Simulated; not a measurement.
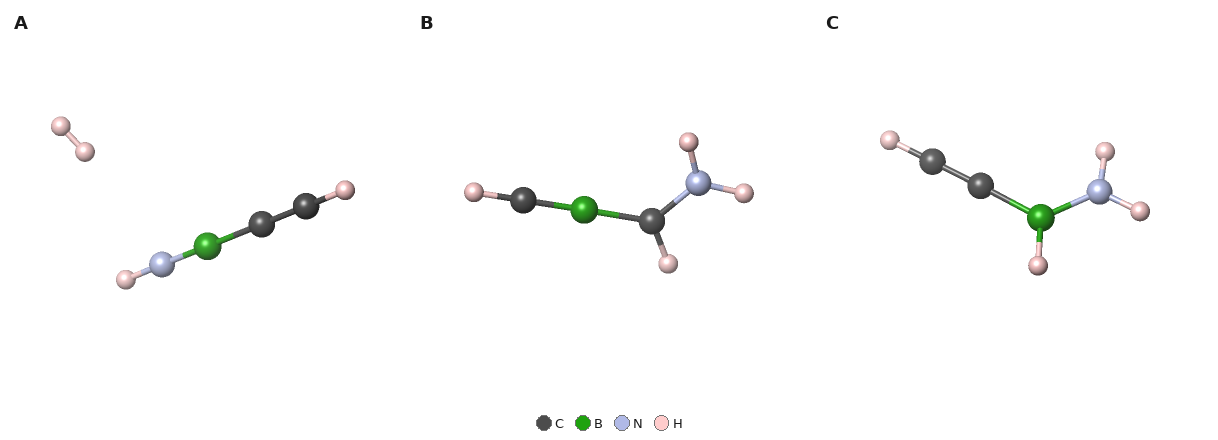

3 stationary structures of one formula. Geometries: PBE0-D4/def2-TZVP. Electronic energies: PBE0-D4/def2-TZVP, without zero-point energy. No frequency run is at hand to confirm each as a minimum. Each is one conformer, not always the lowest.

Question: Which structure is the most stable?

Answer: C is lowest (Cs); A lies 43.7 kcal/mol above it (Cs), B lies 65.4 kcal/mol above it (Cs).

Cost: 3 timed runs behind this (PBE0-D4/def2-TZVP; inputs of 8 atoms) needed 17 to 33 s of wall time each, on 2 threads of Intel Xeon Platinum 8259CL. The hosts were shared, and the program was a development build.
